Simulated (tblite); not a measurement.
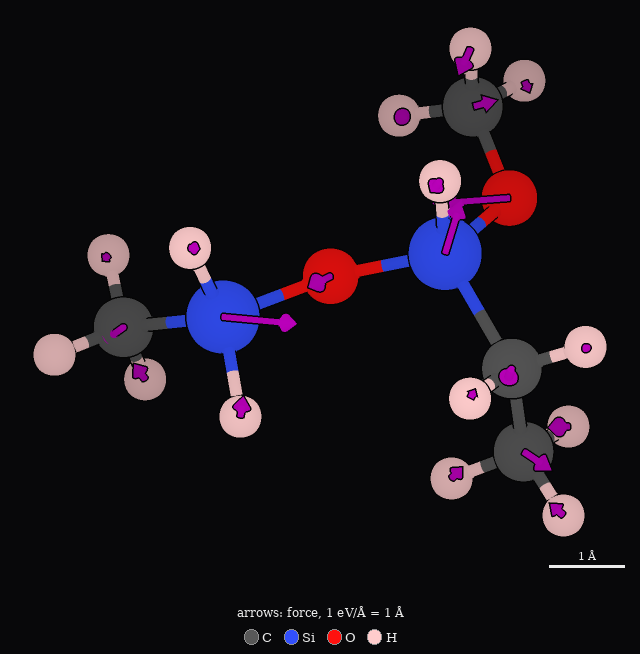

Starting geometry of C4H14O2Si2 with the computed forces as purple arrows. A ball-and-stick model, seen at a tilt.

Theory: tblite, GFN2-xTB geometry optimisation, gas phase. 

**What follows when this structure is relaxed?**

It isn't relaxed: the largest force vector, on a Si atom, is 1.36 eV/Å. The final displacements have little in common with the starting forces (cosine between the two patterns 0.11). The energy falls by 0.274 eV in 171 geometry steps. The largest move after the best rigid fit is that of an H atom, 1.54 Å. Largest moves by element: H 1.54 Å, O 1.17 Å, C 1.00 Å, Si 0.44 Å. Some distances before and after: O–Si 1.669 → 1.623 Å, C–Si 1.856 → 1.899 Å, H–Si 1.486 → 1.462 Å, C–O 1.418 → 1.398 Å. Bond angles that change, for instance: Si–O–Si 139.3° → 155.9°, Si–O–C 118.5° → 127.5°, C–Si–H 107.6° → 114.7°. Among other motions, groups turn about O–Si by about 130°, O–Si by about 125°, C–O by about 20°.

Run time: the GFN2-xTB geometry optimisation behind this (22 atoms in its input) needed 1.7 s on one thread of Arm Neoverse V1, with a peak memory of 0.18 GiB. The host was shared with other jobs.
